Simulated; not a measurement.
# V/MgO/Au: conductance against the thickness of the layer, part 3 of 7

Wanted: T(E), the conductance and its decay constant for V/MgO/Au. The lower electrode is V bcc(001), the upper one Au fcc(001); the barrier is MgO rock salt(001) (non-polar). In the first transport cell, after relaxation, the nearest pair of electrode and barrier is V–O at 2.01 Å, along the normal, at the lower face and Au–Mg at 3.04 Å, along the normal, at the upper one. All share a net of side 3.005 Å, which strains the lower electrode by +0.8 %, the upper one by +2.2 % and the barrier by +0.0 %, against typed lattice constants near PBE's. The first steps treat the bulk electrodes alone.

PBE DFT, plane waves, PAW files (the session's first sound run).

So far: Set-up; Layer spacing of the electrode, electrode V bcc(001), k-mesh 12×12×11; The strained electrode, electrode Au fcc(001), k-mesh 12×12×8.

**4. Relaxing the interfaces**

System of this step: V/MgO/Au. The cell holds 16 atoms: 4 V, 4 O, 4 Mg and 4 Au. Cell: a = 3.005 Å, b = 3.005 Å, c = 38.025 Å, α = 90.0°, β = 90.0°, γ = 90.0°. Vacuum lies along c.

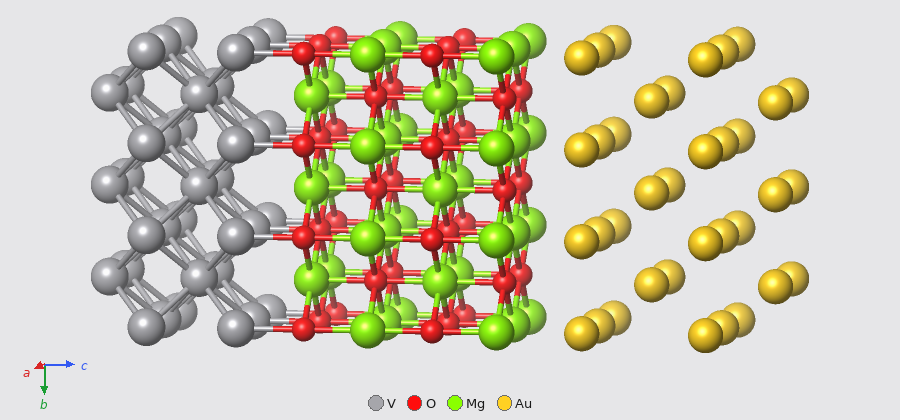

The cell of this step (vanadium grey, oxygen red, magnesium green, gold yellow). 2×3×1 cells are drawn. Some periodic images of atoms are drawn too.

The starting distances are typed guesses, too rough for a quantity that is exponential in distance. A short slab in vacuum serves: only the barrier and the layers next to it are taken over, and later cells can add or drop layers in the barrier's middle. The dipole correction removes the field that unlike faces would set up across the vacuum.

File input.yaml:

```yaml
crystal:
  lattice:
    - [3.005, 0.0, 0.0]
    - [0.0, 3.005, 0.0]
    - [0.0, 0.0, 38.0248553146]
  atoms:
    - { symbol: V, position: [0.5, 0.5, 0.2103887032] }
    - { symbol: V, position: [0.0, 0.0, 0.2493434866] }
    - { symbol: V, position: [0.5, 0.5, 0.2882982699] }
    - { symbol: V, position: [0.0, 0.0, 0.3272530532] }
    - { symbol: O, position: [0.0, 0.0, 0.3861618901] }
    - { symbol: Mg, position: [0.5, 0.5, 0.3861618901] }
    - { symbol: O, position: [0.5, 0.5, 0.4420490426] }
    - { symbol: Mg, position: [0.0, 0.0, 0.4420490426] }
    - { symbol: O, position: [0.0, 0.0, 0.497936195] }
    - { symbol: Mg, position: [0.5, 0.5, 0.497936195] }
    - { symbol: O, position: [0.5, 0.5, 0.5538233475] }
    - { symbol: Mg, position: [0.0, 0.0, 0.5538233475] }
    - { symbol: Au, position: [0.0, 0.0, 0.6279853654] }
    - { symbol: Au, position: [0.5, 0.5, 0.6818606758] }
    - { symbol: Au, position: [0.0, 0.0, 0.7357359863] }
    - { symbol: Au, position: [0.5, 0.5, 0.7896112968] }
kpoints:
  mp_grid: { grid: [8, 8, 1] }
scf:
  occupations: { method: fermi_dirac, width: 0.1 }
  max_iter: 150
hamiltonian:
  xc: pbe
efield:
  axis: 3
  dipole_correction: true
relax:
  f_tol: 0.04
  max_steps: 60
output:
  forces: true
```

Command:

```console
> dft run input.yaml --threads 4 --pin off --max-ram 12288MiB --backend cpu --events-out ev --progress --plain --runs-dir out
```

Numbers of over 12 decimals in the logs are rounded to 6 here.

What it wrote:

```text
[...]
Crystal: 16 atoms, lattice volume = 343.365 Å³
Basis set: ecut = 420 eV, 6559 PW (Γ), exchange–correlation on 48×48×512 points (8 copies of the dense FFT grid, shifted against one another)
Bands: 116, of which v1, the nominal top of the filled ones, is band 96 counted from 1 (95 counted from 0)
Symmetry: 8 space group operations
[...]
k-points: 15 of 64
[...]
SCF iter   1: F=—  HF=-74219.656811 eV  |F-HF|=—  |Δ(HF+E_count)|=         —  Δρ=7.89e-3  dr2=4.81e0  ethr=1.77e-3  p=-0.029 e·Å  D=-1.52e-2 V/Å  ΔV_dip=0.58 eV  dr2_dipole=5.89e0  V_vac-E_F(+/−)=4.56/3.99 eV  ⟨swp⟩=7.8  Hψ=6775  notcnv=0  defer=6
efield: sawtooth ramp at fractional position 0.9500 (placed from the atoms, in the widest stretch of the axis that holds none; the zero of the levels goes with the place), width 0.1000; the density the first Hamiltonian is built on has a dipole p = -0.029 e·Å; the dipole correction subtracts the counter field D = -1.52e-2 V/Å, which shifts the + side's vacuum level by +0.58 eV against the − side's; the planar-averaged density in the ramp window peaks in size at 1.7e-4 e/Å³
[...]
SCF iter   2: F=—  HF=-74219.602523 eV  |F-HF|=—  |Δ(HF+E_count)|=   5.43e-2  Δρ=4.22e-3  dr2=2.68e-1  ethr=1.77e-3  p=-0.058 e·Å  D=-3.06e-2 V/Å  ΔV_dip=1.16 eV  dr2_dipole=5.14e-2  V_vac-E_F(+/−)=4.96/3.80 eV  ⟨swp⟩=2.0  Hψ=2215  notcnv=0  defer=29
[...]
SCF iter   7: F=-74219.583522 eV  HF=-74219.583540 eV  |F-HF|=1.85e-5  |Δ(HF+E_count)|=   1.07e-5  Δρ=4.94e-5  dr2=2.54e-5  ethr=2.08e-8  p=-0.058 e·Å  D=-3.06e-2 V/Å  ΔV_dip=1.16 eV  dr2_dipole=3.48e-6  V_vac-E_F(+/−)=5.00/3.84 eV  ⟨swp⟩=4.9  Hψ=5415  notcnv=0
WARN: efield: at this solve's end the planar-averaged density reaches 1.47e-5 e/Å³ inside the ramp window [0.9237, 0.0763] (bound 1e-5 e/Å³), and -7.39e-6 e/Å³ on another of its planes; the window's nearer edge stands 5.10 Å from this solve's nearest atom along the axis. Its work functions, free energy, forces, stress, dipole, levels and responses can be off, and this figure does not tell by how much. A short vacuum, a low `basis.ecutwfc` or `basis.ecutrho_ratio` and negative occupations (`scf.occupations.method`) can put density there. See the manual's quickstart, § The vacuum guard
SCF 1 converged in 7 iterations: F = -74219.583522 eV  dr2 = 2.54e-5
[...]
relax step   1: F+E_penalty+E_count = -74219.58352170 eV  Δ(F+E_penalty+E_count) = +0.000e0 eV  max|allowed force component| = 7.616e-1 eV/Å  Δτ_max = 0.0000 Å  (7 SCF iters, dr2 threshold 4.00e-5 eV, accepted)
[...]
SCF iter   1: F=—  HF=-74220.116676 eV  |F-HF|=—  |Δ(HF+E_count)|=         —  Δρ=2.48e-2  dr2=1.98e1  ethr=3.10e-3  p=-0.058 e·Å  D=-3.06e-2 V/Å  ΔV_dip=1.16 eV  dr2_dipole=6.78e-2  V_vac-E_F(+/−)=5.09/3.93 eV  ⟨swp⟩=4.9  Hψ=4561  notcnv=0  defer=19
efield: sawtooth ramp at fractional position 0.9500 (handed on by an earlier solve), width 0.1000; the density the first Hamiltonian is built on has a dipole p = -0.058 e·Å; the dipole correction subtracts the counter field D = -3.06e-2 V/Å, which shifts the + side's vacuum level by +1.16 eV against the − side's; the planar-averaged density in the ramp window peaks in size at 1.5e-5 e/Å³
[...]
SCF iter   2: F=—  HF=-74219.913005 eV  |F-HF|=—  |Δ(HF+E_count)|=   2.04e-1  Δρ=1.26e-2  dr2=1.19e0  ethr=3.10e-3  p=-0.091 e·Å  D=-4.82e-2 V/Å  ΔV_dip=1.83 eV  dr2_dipole=5.06e-1  V_vac-E_F(+/−)=5.16/3.33 eV  ⟨swp⟩=2.0  Hψ=2214  notcnv=0  defer=35
[...]
SCF iter   8: F=-74219.829703 eV  HF=-74219.829720 eV  |F-HF|=1.69e-5  |Δ(HF+E_count)|=   6.08e-7  Δρ=6.04e-5  dr2=2.61e-5  ethr=1.89e-8  p=-0.059 e·Å  D=-3.13e-2 V/Å  ΔV_dip=1.19 eV  dr2_dipole=1.63e-6  V_vac-E_F(+/−)=4.97/3.78 eV  ⟨swp⟩=5.1  Hψ=5463  notcnv=0
[...]
SCF 2 converged in 8 iterations: F = -74219.829703 eV  dr2 = 2.61e-5
relax step   2: F+E_penalty+E_count = -74219.82970307 eV  Δ(F+E_penalty+E_count) = -2.462e-1 eV  max|allowed force component| = 7.515e-1 eV/Å  Δτ_max = 0.1953 Å  (8 SCF iters, dr2 threshold 3.63e-5 eV, accepted)
SCF iter   1: F=—  HF=-74220.181557 eV  |F-HF|=—  |Δ(HF+E_count)|=         —  Δρ=1.94e-2  dr2=1.00e1  ethr=3.10e-3  p=-0.059 e·Å  D=-3.13e-2 V/Å  ΔV_dip=1.19 eV  dr2_dipole=1.54e-2  V_vac-E_F(+/−)=5.05/3.86 eV  ⟨swp⟩=4.4  Hψ=4704  notcnv=0  defer=23
[...]
SCF iter   8: F=-74219.954178 eV  HF=-74219.954185 eV  |F-HF|=6.56e-6  |Δ(HF+E_count)|=   8.60e-6  Δρ=3.45e-5  dr2=1.18e-5  ethr=1.84e-8  p=-0.060 e·Å  D=-3.17e-2 V/Å  ΔV_dip=1.21 eV  dr2_dipole=9.40e-7  V_vac-E_F(+/−)=4.96/3.75 eV  ⟨swp⟩=5.1  Hψ=5416  notcnv=0
SCF 3 converged in 8 iterations: F = -74219.954178 eV  dr2 = 1.18e-5
relax step   3: F+E_penalty+E_count = -74219.95417830 eV  Δ(F+E_penalty+E_count) = -1.245e-1 eV  max|allowed force component| = 3.018e-1 eV/Å  Δτ_max = 0.1426 Å  (8 SCF iters, dr2 threshold 3.53e-5 eV, accepted)
[...]
relax step   4: F+E_penalty+E_count = -74219.98601365 eV  Δ(F+E_penalty+E_count) = -3.184e-2 eV  max|allowed force component| = 3.575e-1 eV/Å  Δτ_max = 0.0860 Å  (6 SCF iters, dr2 threshold 1.47e-5 eV, accepted)
[...]
relax step   5: F+E_penalty+E_count = -74219.99860500 eV  Δ(F+E_penalty+E_count) = -1.259e-2 eV  max|allowed force component| = 2.095e-1 eV/Å  Δτ_max = 0.0650 Å  (7 SCF iters, dr2 threshold 2.06e-5 eV, accepted)
[...]
relax step   6: F+E_penalty+E_count = -74220.00087532 eV  Δ(F+E_penalty+E_count) = -2.270e-3 eV  max|allowed force component| = 7.145e-2 eV/Å  Δτ_max = 0.0191 Å  (6 SCF iters, dr2 threshold 1.51e-5 eV, accepted)
SCF iter   1: F=—  HF=-74220.001648 eV  |F-HF|=—  |Δ(HF+E_count)|=         —  Δρ=7.35e-4  dr2=6.57e-3  ethr=2.04e-4  p=-0.061 e·Å  D=-3.19e-2 V/Å  ΔV_dip=1.21 eV  dr2_dipole=1.53e-3  V_vac-E_F(+/−)=4.98/3.77 eV  ⟨swp⟩=2.9  Hψ=2959  notcnv=0  defer=33
[...]
SCF iter   7: F=-74220.001353 eV  HF=-74220.001353 eV  |F-HF|=5.78e-9  |Δ(HF+E_count)|=   1.62e-7  Δρ=3.47e-6  dr2=4.67e-8  ethr=5.21e-11  p=-0.061 e·Å  D=-3.19e-2 V/Å  ΔV_dip=1.21 eV  dr2_dipole=5.42e-10  V_vac-E_F(+/−)=4.98/3.76 eV  ⟨swp⟩=5.3  Hψ=5816  notcnv=0
SCF 7 converged in 7 iterations: F = -74220.001353 eV  dr2 = 4.67e-8
relax step   7: F+E_penalty+E_count = -74220.00135266 eV  Δ(F+E_penalty+E_count) = -4.773e-4 eV  max|allowed force component| = 2.150e-2 eV/Å  Δτ_max = 0.0154 Å  (7 SCF iters, accepted)
SCF converged after 7 iterations
Free energy (F): -74220.001353 eV
[...]
Internal energy: -74219.727220 eV  (E = F + TS)
E sigma→0 (E₀):  -74219.864286 eV
Entropy (-TS):   -0.274133 eV (-17.133 meV/atom)
Fermi energy:    7.273090 eV
Dipole field:    D = -0.031958 V/Å  (p = -0.060642 e·Å, saw-weighted, corrected)
Work function:   Φ+ = 4.9782 eV   Φ− = 3.7630 eV
Levels:          The Fermi level and band energies are counted from a zero that moves with the ramp; work functions are not
[...]
--- Forces (eV/Å), atoms counted from 1 ---
  atom   1  V      0.00000000     0.00000000     0.00043058
  atom   2  V      0.00000000     0.00000000    -0.00192502
  atom   3  V      0.00000000     0.00000000    -0.00288358
  atom   4  V      0.00000000     0.00000000    -0.00019537
  atom   5  O     -0.00000000     0.00000000    -0.00497956
  atom   6  Mg     0.00000000     0.00000000     0.00832307
  atom   7  O     -0.00000000     0.00000000    -0.00112854
  atom   8  Mg     0.00000000     0.00000000     0.00121821
  atom   9  O     -0.00000000     0.00000000     0.00036774
  atom  10  Mg    -0.00000000     0.00000000    -0.00691254
  atom  11  O      0.00000000     0.00000000     0.02150267
  atom  12  Mg     0.00000000     0.00000000    -0.00005164
  atom  13  Au    -0.00000000     0.00000000    -0.01847598
  atom  14  Au     0.00000000     0.00000000     0.00308417
  atom  15  Au    -0.00000000     0.00000000     0.00136090
  atom  16  Au     0.00000000     0.00000000     0.00027741
  max |Σ_I F_I| component: 1.25e-5 eV/Å
--- Relaxed structure (7 steps of the walk, 7 accepted, 0 SCFs on fresh bases) ---
  F+E_penalty+E_count = -74220.00135266 eV   max|allowed force component| = 2.150e-2 eV/Å
  atoms:
    - { symbol: V, position: [0.5, 0.5, 0.215714] }
    - { symbol: V, position: [0, 0.0, 0.250659] }
    - { symbol: V, position: [0.5, 0.5, 0.291172] }
    - { symbol: V, position: [0, 0.0, 0.326654] }
    - { symbol: O, position: [0, 0.0, 0.379613] }
    - { symbol: Mg, position: [0.5, 0.5, 0.381854] }
    - { symbol: O, position: [0.5, 0.5, 0.435649] }
    - { symbol: Mg, position: [0, 0.0, 0.439870] }
    - { symbol: O, position: [0, 0.0, 0.493234] }
    - { symbol: Mg, position: [0.5, 0.5, 0.497138] }
    - { symbol: O, position: [0.5, 0.5, 0.550596] }
    - { symbol: Mg, position: [0, 0.0, 0.554985] }
    - { symbol: Au, position: [0, 0.0, 0.635046] }
    - { symbol: Au, position: [0.5, 0.5, 0.687298] }
    - { symbol: Au, position: [0, 0.0, 0.739723] }
    - { symbol: Au, position: [0.5, 0.5, 0.791214] }
```

Elapsed: 82 s, on 4 threads of Arm Neoverse V2, shared host; peak memory 1.3 GiB.

Relaxation path:

| step | energy less that of the first step (eV) | largest force component (eV/Å) |
| --- | --- | --- |
| 1 | 0.0000 | 0.7616 |
| 2 | -0.2462 | 0.7515 |
| 3 | -0.3707 | 0.3018 |
| 4 | -0.4025 | 0.3575 |
| 5 | -0.4151 | 0.2095 |
| 6 | -0.4174 | 0.0714 |
| 7 | -0.4178 | 0.0215 |

The run keeps the 8 symmetry operations that it works with, so distortions that break them were not tested.

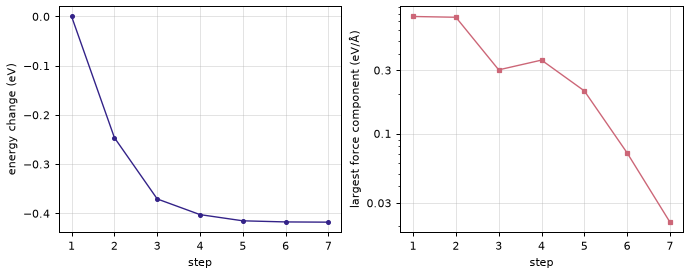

Energy and largest force along the relaxation.

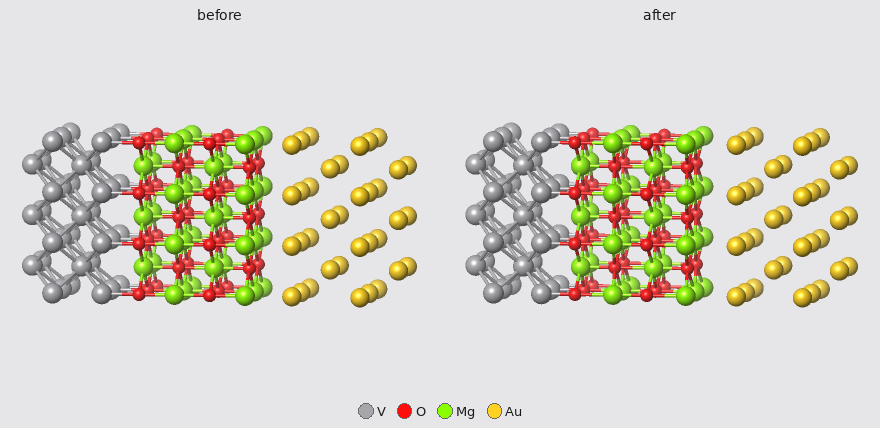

The structure before and after the relaxation, drawn at the same scale.

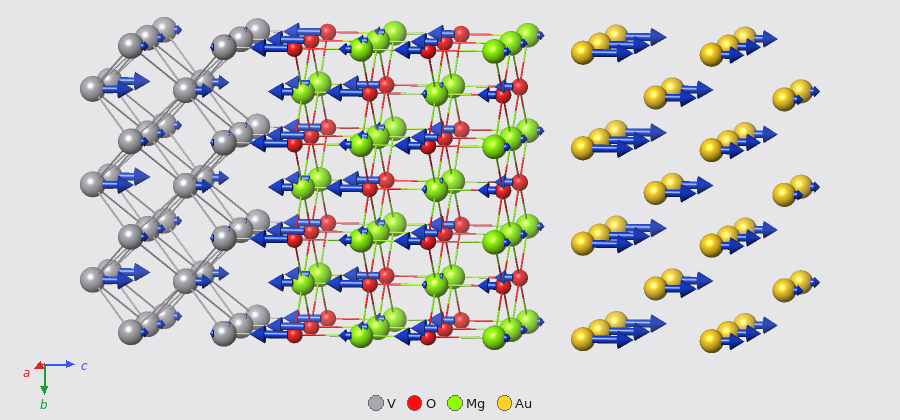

Displacements in the relaxation, exaggerated; the longest in the cell stands for 0.27 Å. 2×3×1 cells are drawn. Some periodic images of atoms are drawn too.

The atoms that moved most (Å):

```
atom     dx     dy      dz  length
Au13  0.000  0.000   0.268   0.268
  O5  0.000  0.000  -0.249   0.249
  O7  0.000  0.000  -0.243   0.243
Au14  0.000  0.000   0.207   0.207
  V1  0.000  0.000   0.203   0.203
  O9  0.000  0.000  -0.179   0.179
 Mg6  0.000  0.000  -0.164   0.164
Au15  0.000  0.000   0.152   0.152
```

This step gave:

| Item | Value |
| --- | --- |
| free energy | -74220.0014 eV |
| Fermi energy | 7.273 eV |

The largest force component on a free atom ends at 0.022 eV/Å. At one or more of this run's solves the program warned of density in the dipole ramp over its bound, where dipole, forces and levels can be off.

(Part 3 of 7 ends here.)

[Logs are printed without paths, hosts, clocks, repeated set-up lines and the standing remarks that a program may print on its own settings, such as how far it seeks lower states.]

[Hosts, paths, dates, database ids (printed as entryN), source tags and the programs' standing remarks are cut or masked in the printed files.]
